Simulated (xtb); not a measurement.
## Geometry relaxation, with input and output: C$_{4}$H$_{12}$Ge (part 1 of 3)

C$_{4}$H$_{12}$Ge, SMILES [CH3][Ge]([CH3])([CH3])[CH3], computed with GFN2-xTB (xtb 6.7.1 later snapshot).

The geometry comes from this level: GFN2-xTB.

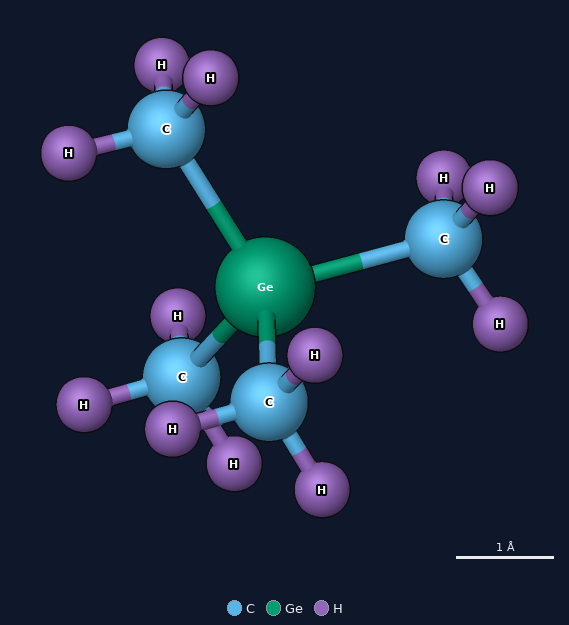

Figure 1. The starting structure (ball-and-stick view, seen at a tilt). Sticks mark near contacts. Bond lengths as drawn: C–Ge 1.99 Å and C–H 1.09 Å.

## Input file (coord)
```
$coord
     -0.698990796238      1.376854454402     -3.423333361066  c
      0.001266116503     -0.001266116503     -0.000604712360  ge
      3.642843947702      0.439191248624      0.806062678459  c
     -0.872713318875     -3.652651626289      0.080653510999  c
     -2.070402839401      1.835982313641      2.536579377085  c
     -0.249765101892      3.377469708021     -3.510789886113  h
      0.424073439627      0.409333575855     -4.842593269705  h
     -2.678951343314      1.146629120639     -3.911789769759  h
      4.070299997093     -0.292737473966      2.675001815714  h
      4.163917029307      2.423762727445      0.765093416077  h
      4.816760713581     -0.555844042297     -0.551459877688  h
     -0.463058489578     -4.460660722657      1.922134927663  h
      0.202408565209     -4.692133275662     -1.325094855849  h
     -2.868207414696     -3.932954702355     -0.309385961124  h
     -4.072435387614      1.606059336058      2.148618603700  h
     -1.703304642431      1.129772763608      4.428157433313  h
     -1.643721577722      3.843136019651      2.512749930654  h
$end
```

## File xcontrol
```
$chrg 0
$spin 0
$end
```

Hardware: 1 thread of Arm Neoverse V1, 24 GiB of memory available, shared host.

Launch command:
```bash
xtb coord --gfn 2 -I xcontrol -o vtight > out.txt
```

## The program's output
```
* xtb version 6.7.1
   ID    Z sym.   atoms
    1    6 c      1, 3-5
    2   32 ge     2
    3    1 h      6-17

           -------------------------------------------------
          |                Calculation Setup                |
           -------------------------------------------------

          program call               : xtb coord --gfn 2 -I xcontrol -o vtight
          coordinate file            : coord
          omp threads                :                     1

           -------------------------------------------------
          |                 G F N 2 - x T B                 |
           -------------------------------------------------

      * Hamiltonian:
        H0-scaling (s, p, d)           1.850000    2.230000    2.230000
        zeta-weighting                 0.500000
      * Dispersion:
        s8                             2.700000
        a1                             0.520000
        a2                             5.000000
        s9                             5.000000
      * Repulsion:
        kExp                           1.500000    1.000000
        rExp                           1.000000
      * Coulomb:
        alpha                          2.000000
        third order                    shell-resolved
        anisotropic                    true
        a3                             3.000000
        a5                             4.000000
        cn-shift                       1.200000
        cn-exp                         4.000000
        max-rad                        5.000000

          ...................................................
          :                      SETUP                      :
          :.................................................:
          :  # basis functions                  38          :
          :  # atomic orbitals                  37          :
          :  # shells                           23          :
          :  # electrons                        32          :
          :  max. iterations                   250          :
          :  Hamiltonian                  GFN2-xTB          :
          :  restarted?                      false          :
          :  GBSA solvation                  false          :
          :  PC potential                    false          :
          :  electronic temp.          300.0000000     K    :
          :  accuracy                    1.0000000          :
          :  -> integral cutoff          0.2500000E+02      :
          :  -> integral neglect         0.1000000E-07      :
          :  -> SCF convergence          0.1000000E-05 Eh   :
          :  -> wf. convergence          0.1000000E-03 e    :
          :  Broyden damping             0.4000000          :
          :  net charge                          0          :
          :  unpaired electrons                  0          :
          ...................................................

 iter      E             dE          RMSdq      gap      omega  full diag
   1    -16.5900525 -0.165901E+02  0.330E+00    8.85       0.0  T
   2    -16.3716373  0.218415E+00  0.330E+00    9.10       1.0  T
   3    -16.7910937 -0.419456E+00  0.124E+00    8.68       1.0  T
   4    -16.8099331 -0.188394E-01  0.578E-01    8.67       1.0  T
   5    -16.8159320 -0.599887E-02  0.967E-02    8.64       1.0  T
   6    -16.8159590 -0.270126E-04  0.438E-02    8.64       1.0  T
   7    -16.8159840 -0.250051E-04  0.544E-03    8.64       4.5  T
   8    -16.8159844 -0.378268E-06  0.202E-03    8.64      12.0  T
   9    -16.8159845 -0.414969E-07  0.140E-04    8.64     173.8  T
  10    -16.8159845 -0.116426E-09  0.743E-05    8.64     326.5  T

   *** convergence criteria satisfied after 10 iterations ***

         #    Occupation            Energy/Eh            Energy/eV
      -------------------------------------------------------------
         1        2.0000           -0.6258326             -17.0298
       ...           ...                  ...                  ...
        10        2.0000           -0.4615394             -12.5591
        11        2.0000           -0.4566356             -12.4257
        12        2.0000           -0.4566052             -12.4249
        13        2.0000           -0.4565934             -12.4245
        14        2.0000           -0.3983487             -10.8396
        15        2.0000           -0.3982950             -10.8382
        16        2.0000           -0.3982429             -10.8367 (HOMO)
        17                         -0.0808714              -2.2006 (LUMO)
        18                         -0.0156423              -0.4256
        19                         -0.0153910              -0.4188
        20                         -0.0150716              -0.4101
        21                          0.1717318               4.6731
       ...                                ...                  ...
        37                          1.0479199              28.5154
      -------------------------------------------------------------
                  HL-Gap            0.3173716 Eh            8.6361 eV
             Fermi-level           -0.2395571 Eh           -6.5187 eV

 SCC (total)                   0 d,  0 h,  0 min,  0.007 sec
 SCC setup                      ...        0 min,  0.000 sec (  1.132%)
 Dispersion                     ...        0 min,  0.000 sec (  0.930%)
 classical contributions        ...        0 min,  0.000 sec (  0.211%)
 integral evaluation            ...        0 min,  0.001 sec ( 13.071%)
 iterations                     ...        0 min,  0.004 sec ( 53.032%)
 molecular gradient             ...        0 min,  0.002 sec ( 29.914%)
 printout                       ...        0 min,  0.000 sec (  1.517%)

         :::::::::::::::::::::::::::::::::::::::::::::::::::::
         ::                     SUMMARY                     ::
         :::::::::::::::::::::::::::::::::::::::::::::::::::::
         :: total energy             -16.582882551892 Eh    ::
         :: gradient norm              0.000285408992 Eh/a0 ::
         :: HOMO-LUMO gap              8.636120710705 eV    ::
         ::.................................................::
         :: SCC energy               -16.815919671418 Eh    ::
         :: -> isotropic ES            0.004217407589 Eh    ::
         :: -> anisotropic ES          0.005833153885 Eh    ::
         :: -> anisotropic XC          0.010049846479 Eh    ::
         :: -> dispersion             -0.009529330199 Eh    ::
         :: repulsion energy           0.233037119526 Eh    ::
         :: add. restraining           0.000000000000 Eh    ::
         :: total charge               0.000000000000 e     ::
         :::::::::::::::::::::::::::::::::::::::::::::::::::::

      -----------------------------------------------------------
     |                   =====================                   |
     |                        A N C O P T                        |
     |                   =====================                   |
     |               Approximate Normal Coordinate               |
     |                Rational Function Optimizer                |
      -----------------------------------------------------------

          ...................................................
          :                      SETUP                      :
          :.................................................:
          :   optimization level         verytight          :
          :   max. optcycles                   340          :
          :   ANC micro-cycles                  20          :
          :   degrees of freedom                45          :
          :.................................................:
          :   RF solver                   davidson          :
          :   write xtbopt.log                true          :
          :   linear?                        false          :
          :   energy convergence         0.1000000E-06 Eh   :
          :   grad. convergence          0.2000000E-03 Eh/α :
          :   maximum RF displ.          1.0000000          :
          :   Hlow (freq-cutoff)         0.1000000E-01      :
          :   Hmax (freq-cutoff)         5.0000000          :
          :   S6 in model hess.         20.0000000          :
          ...................................................

generating ANC from exact Hessian ...
Using Lindh-Hessian (1995)
 Shifting diagonal of input Hessian by    8.4772495064304679E-003
 Lowest  eigenvalues of input Hessian
    0.000000    0.000000    0.000000    0.000000    0.000000    0.000000
    0.010000    0.010002    0.011430    0.011430    0.011431    0.011454
    0.011496    0.011496    0.011497    0.030537    0.030546    0.030550
 Highest eigenvalues
    1.079318    1.083429    1.083696    1.083771    1.083833    1.083933

........................................................................
.............................. CYCLE    1 ..............................
........................................................................

 iter      E             dE          RMSdq      gap      omega  full diag
   1    -16.8159845 -0.168160E+02  0.408E-06    8.64       0.0  T
   2    -16.8159845 -0.355271E-13  0.244E-06    8.64    9947.3  T
   3    -16.8159845  0.781597E-13  0.171E-06    8.64   14162.8  T
     SCC iter.                  ...        0 min,  0.001 sec
     gradient                   ...        0 min,  0.002 sec
 * total energy  :   -16.5828826 Eh     change       -0.2209433E-10 Eh
   gradient norm :     0.0002855 Eh/α   predicted     0.0000000E+00 (-100.00%)
   displ. norm   :     0.0083492 α      lambda       -0.6459852E-06
   maximum displ.:     0.0042414 α      in ANC's #9, #7, #5, ...

........................................................................
.............................. CYCLE    2 ..............................
........................................................................

 iter      E             dE          RMSdq      gap      omega  full diag
   1    -16.8159644 -0.168160E+02  0.116E-02    8.64       0.0  T
   2    -16.8159645 -0.543966E-07  0.581E-03    8.64       4.2  T
   3    -16.8159644  0.601899E-07  0.418E-03    8.64       5.8  T
   4    -16.8159643  0.576698E-07  0.216E-03    8.64      11.2  T
   5    -16.8159645 -0.144350E-06  0.915E-04    8.64      26.5  T
   6    -16.8159645 -0.412140E-09  0.847E-05    8.64     286.3  T
     SCC iter.                  ...        0 min,  0.002 sec
     gradient                   ...        0 min,  0.002 sec
 * total energy  :   -16.5828829 Eh     change       -0.3461640E-06 Eh
   gradient norm :     0.0002441 Eh/α   predicted    -0.3242432E-06 (  -6.33%)
   displ. norm   :     0.0087070 α      lambda       -0.4411400E-06
   maximum displ.:     0.0055308 α      in ANC's #9, #7, #1, ...

........................................................................
.............................. CYCLE    3 ..............................
........................................................................

 iter      E             dE          RMSdq      gap      omega  full diag
   1    -16.8159542 -0.168160E+02  0.593E-03    8.64       0.0  T
   2    -16.8159542 -0.227473E-08  0.322E-03    8.64       7.5  T
   3    -16.8159541  0.716894E-07  0.201E-03    8.64      12.1  T
   4    -16.8159542 -0.551661E-07  0.926E-04    8.64      26.2  T
   5    -16.8159542 -0.242854E-07  0.303E-04    8.64      80.2  T
     SCC iter.                  ...        0 min,  0.002 sec
     gradient                   ...        0 min,  0.002 sec
 * total energy  :   -16.5828834 Eh     change       -0.4570866E-06 Eh
   gradient norm :     0.0001534 Eh/α   predicted    -0.2214566E-06 ( -51.55%)
   displ. norm   :     0.0133305 α      lambda       -0.3945397E-06
   maximum displ.:     0.0084953 α      in ANC's #9, #7, #6, ...

........................................................................
.............................. CYCLE    4 ..............................
........................................................................
```

Cost: the xtb run behind this (17 atoms in its input) took 0.08 s on one thread of Arm Neoverse V1. The machine was shared, so the time is rough.
